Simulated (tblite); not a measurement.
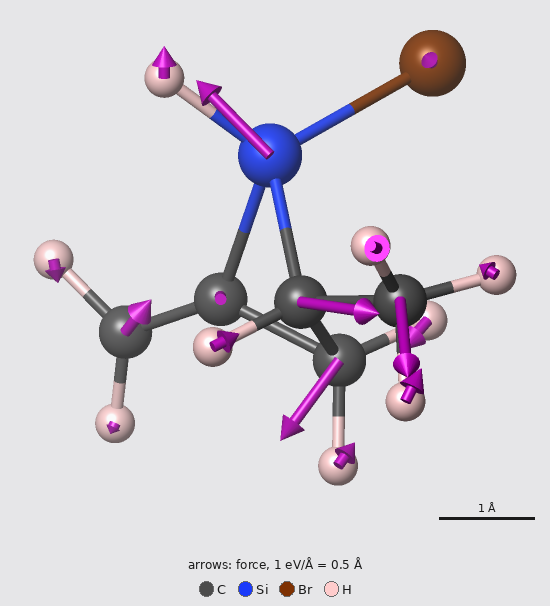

Starting geometry of C₅H₉BrSi with the computed forces as purple arrows. The picture is a ball-and-stick view, seen from a free direction.

The calculation used tblite 0.8.0, GFN2-xTB geometry optimisation, gas phase. 

Question: What follows when this structure is relaxed?

Answer: It isn't relaxed: the largest force vector, on a C atom, is 3.15 eV/Å. The final displacements have little in common with the starting forces (cosine between the two patterns 0.18). Over 105 geometry steps the energy falls by 1.287 eV. An H atom moves most after the best rigid fit: 1.49 Å. Largest moves by element: H 1.49 Å, Br 1.08 Å, C 0.86 Å, Si 0.48 Å. Near-neighbour distances that change, for instance: C–Si 1.836 → 1.920 Å, C–H 1.126 → 1.090 Å, C–Si 1.855 → 1.885 Å, C–C 1.494 → 1.521 Å. Bond angles that change, for instance: C–C–C 85.4° → 99.8°, Br–Si–H 118.5° → 105.2°, C–Si–H 112.8° → 122.8°. Among other motions, torsion angles change about C–C by about 45°, C–C by about 45°, C–Si by about 40°.

Cost: the GFN2-xTB geometry optimisation behind this (16 atoms in its input) needed 0.86 s of wall time on one thread of Arm Neoverse V1, with a peak memory of 0.18 GiB. The host was shared, so the time is rough.
